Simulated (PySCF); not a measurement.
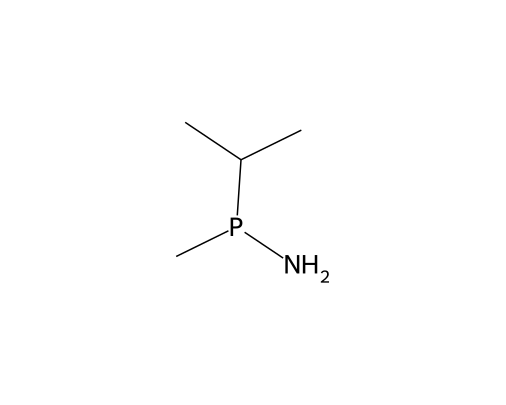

A structural formula.

> Transcribe the drawing into SMILES.

CC(C)P(C)N

> What is the molecular formula?

C4H12NP.

> An optimisation with GFN2-xTB gave a structure of which point group?

C1. Other conformers may differ.

The parts below concern this one geometry. Atoms keep their numbers from picture to picture. Computed geometry: GFN2-xTB optimisation. No frequency run is at hand to confirm it as a minimum.

Dipole moment

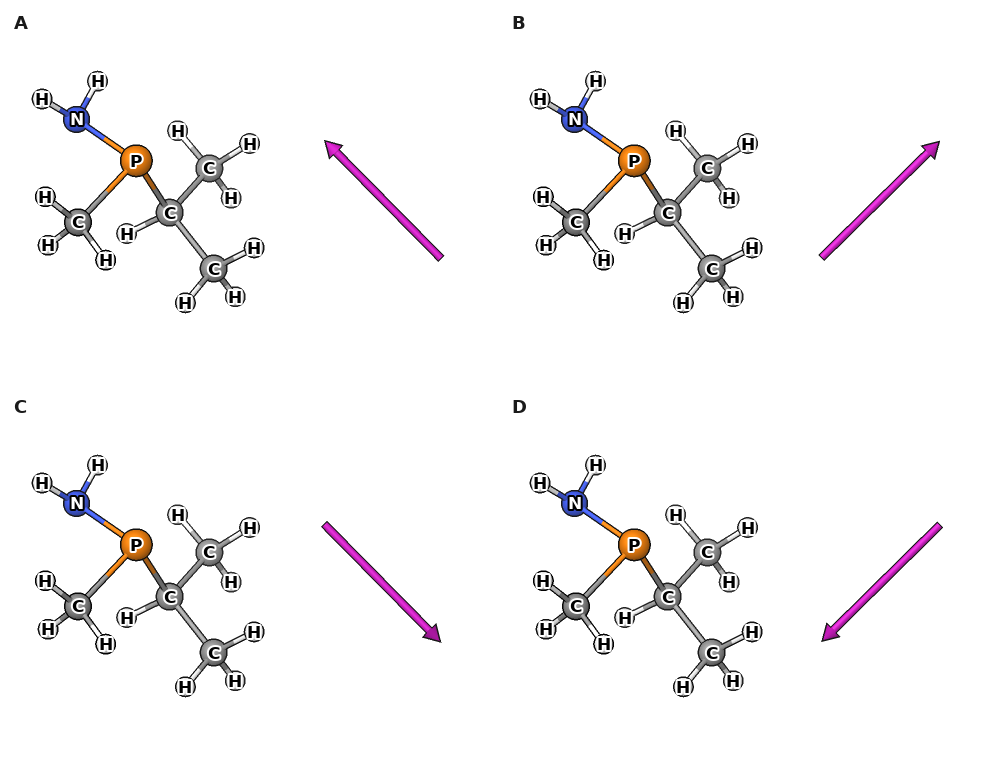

The same molecule four times, each with an arrow. No frequency run is at hand to confirm it as a minimum. Method: B3LYP/pcJ-1, gas phase (PySCF 2.14.0).

> Which arrow points along the dipole moment, from the negative to the positive end?

A. The dipole moment is 0.61 D.

Spin–spin coupling

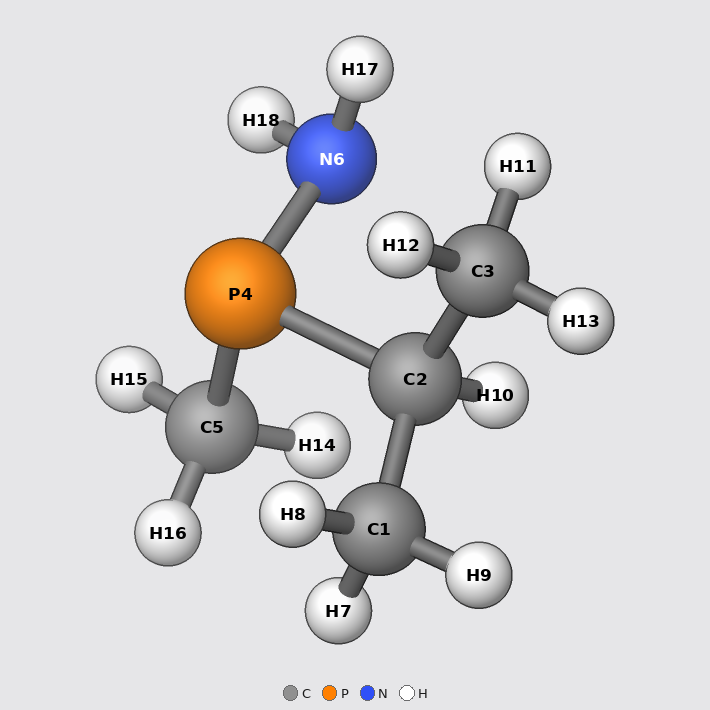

No frequency run is at hand to confirm it as a minimum. Method: B3LYP/pcJ-1 indirect spin-spin coupling, non-relativistic, gas phase (PySCF 2.14.0). Isotopes: 13C, 1H, 15N, 31P.

Give the spin–spin coupling constants of these pairs, with the number of bonds between them: P4/C5, N6/H17, C3/P4, P4/H10, C1/N6, P4/H7, P4/H8, N6/H10, N6/H16.

| pair | bonds apart | J (Hz) |
| --- | --- | --- |
| P4, C5 | 1 | −30.3 |
| N6, H17 | 1 | −64.0 |
| C3, P4 | 2 | 23.7 |
| P4, H10 | 2 | −4.2 |
| C1, N6 | 3 | −2.0 |
| P4, H7 | 3 | 2.8 |
| P4, H8 | 3 | 10.1 |
| N6, H10 | 3 | −1.4 |
| N6, H16 | 3 | −6.8 |

Quadrupole coupling

No frequency run is at hand to confirm it as a minimum. Electric field gradients from the ground-state density, B3LYP/pcJ-1 (PySCF 2.14.0), non-relativistic apart from any core potentials.

Give the largest field-gradient component, the quadrupole coupling constant and the asymmetry for 14N at N6 (Q = 20.44 mb), 2H at H7 (Q = 2.86 mb), 2H at H8 (Q = 2.86 mb), 2H at H9 (Q = 2.86 mb), 2H at H10 (Q = 2.86 mb).

```
atom  V_zz (a.u.)  e²qQ/h (MHz)     η
  N6       −0.973         −4.67  0.13
  H7        0.304         0.204  0.03
  H8        0.300         0.202  0.03
  H9        0.301         0.202  0.03
 H10        0.282         0.190  0.03
```

The geometry is semi-empirical. Around P such bond lengths and angles can be off by a tenth of an ångström or more and by several degrees, and values that hang on the shape move with them.

Timing: the B3LYP/pcJ-1 indirect spin-spin coupling run behind this (18 atoms in its input) took 1.7 min (wall time) on one thread of Arm Neoverse V1, with a peak memory of 1.1 GiB. The host was shared with other jobs.
